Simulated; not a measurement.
**CH$_{4}$O$_{3}$Si (SMILES O[Si]1(O)CO1): density, localisation and related maps**

```yaml
atoms:
  - { symbol: O, position_ang: [-0.8670, 0.3085, -1.7251] }
  - { symbol: Si, position_ang: [0.1367, 0.1133, -0.4697] }
  - { symbol: O, position_ang: [1.5864, -0.0950, -1.1600] }
  - { symbol: C, position_ang: [-0.3297, -0.4254, 1.1750] }
  - { symbol: O, position_ang: [-0.0223, 1.0341, 0.8703] }
  - { symbol: H, position_ang: [-1.7707, 0.5537, -1.5208] }
  - { symbol: H, position_ang: [2.3424, -0.1353, -0.5724] }
  - { symbol: H, position_ang: [0.3751, -0.8413, 1.8928] }
  - { symbol: H, position_ang: [-1.3623, -0.5589, 1.4928] }
```

Geometry: PBE0-D4/def2-TZVP.

Computed with RKS PBE0-D4/def2-TZVPP.

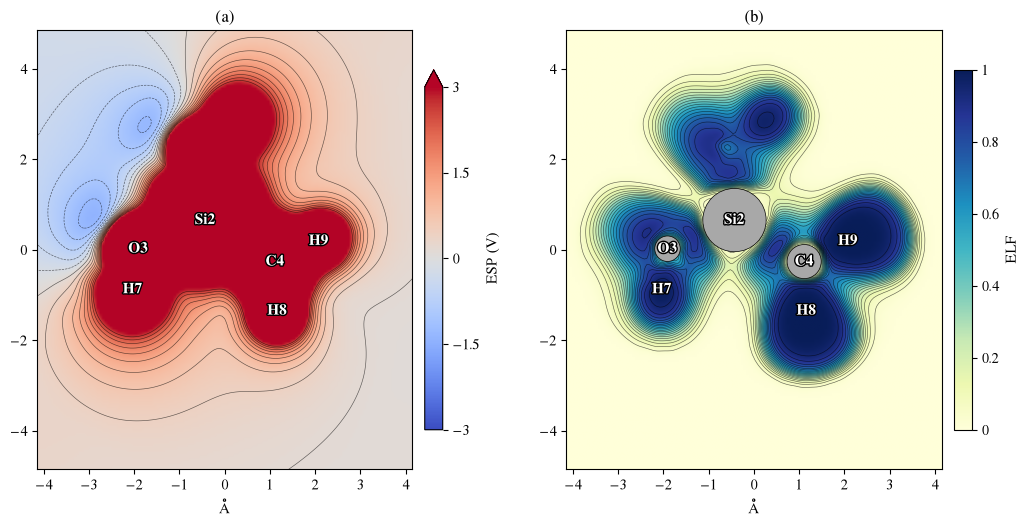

Figure 1. (a) molecular electrostatic potential; (b) ELF on the plane of atoms Si2, C4 and H8. Grey discs cover the atomic cores in the ELF map.

> What do the fields say about this system?

- Atoms in the plane: Si, O, C and H.
- Si–O (1.62 Å): the ELF peaks at about 0.90 between the atoms, as expected for a short, strongly polar bond.
- C–Si (1.79 Å): the ELF peaks at about 0.85 between the atoms: a covalent bond.
- O–H (0.96 Å): the ELF climbs to about 1 towards the hydrogen, as it does in any bond to H (an ordinary covalent bond to hydrogen).
- C–H (1.09 Å): the ELF climbs to about 1 towards the hydrogen: a covalent bond by its length.
- The ELF also peaks beside O3 and O1, away from the bonds: lone-pair regions.
- In this plane, outside the dense part of the molecule, the potential is most negative (−1.4 V) near O3.

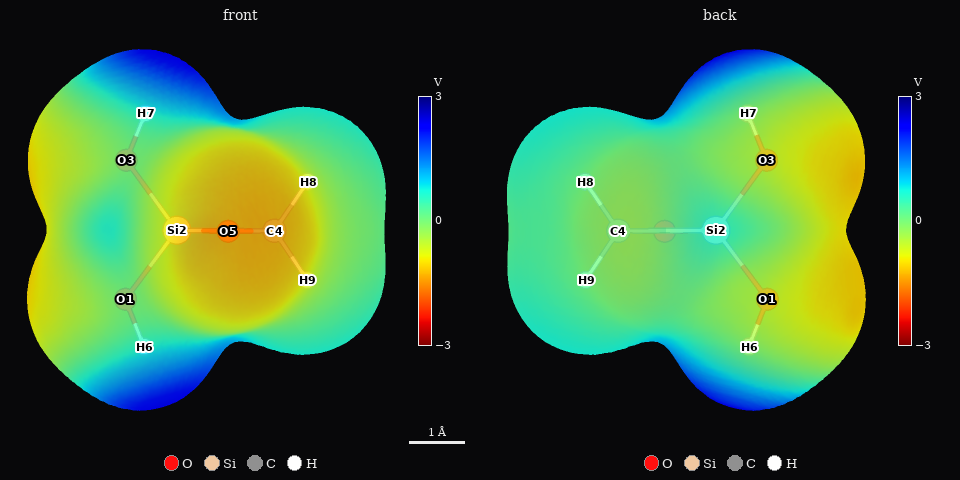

Figure 2. The electrostatic potential painted on the density surface at 0.001 e/bohr³, seen from the front and from behind; red is negative and blue positive.

> Describe the electrostatic potential map.

The most negative region (about −1.4 V) lies over O5, the most positive (about +2.3 V) over H6 and H7. O5 is a likely acceptor of a hydrogen bond.

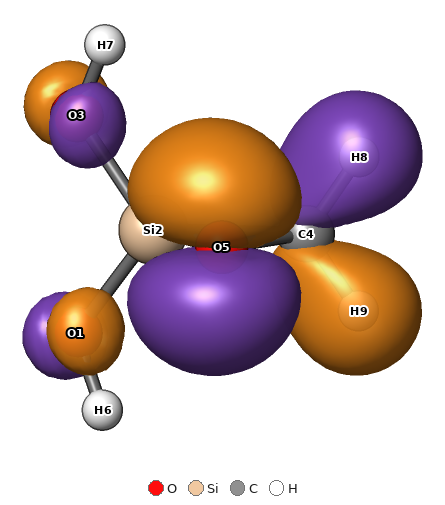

Figure 3. The HOMO−1 at ±0.1 Å⁻³ᐟ² (orange and purple are the two phases), seen at a tilt.

> What is the character of this orbital?

It lies mainly on O5 (about 60 %) and C4 (about 10 %). Its energy is −8.36 eV.

The PBE0-D4/def2-TZVPP single point behind this (9 atoms in its input) took 4 s (wall time) on 2 threads of Arm Neoverse V1. Command: `dft run in.yaml --threads 2 --pin off --events-out ev --progress --plain --max-ram 4352MiB`. The host was shared, and the program was a development build.
